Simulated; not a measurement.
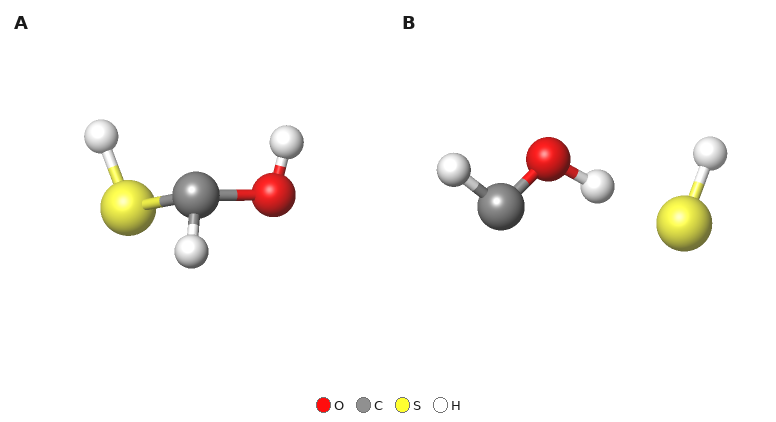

2 stationary structures of one formula. State: charge −1, singlet. Geometries: PBE0-D4/def2-TZVPD. Electronic energies: PBE0-D4/def2-TZVPD, without zero-point energy. No frequency run is at hand to confirm each as a minimum.

> Which structure is the most stable?

B is lowest (Cs); A lies 1.8 kcal/mol above it (C1).

Two timed runs behind this (inputs of 6 atoms) took 21 s of wall time each, on 2 threads of Arm Neoverse V2. The hosts were shared, so the times are rough. The program was a development build.
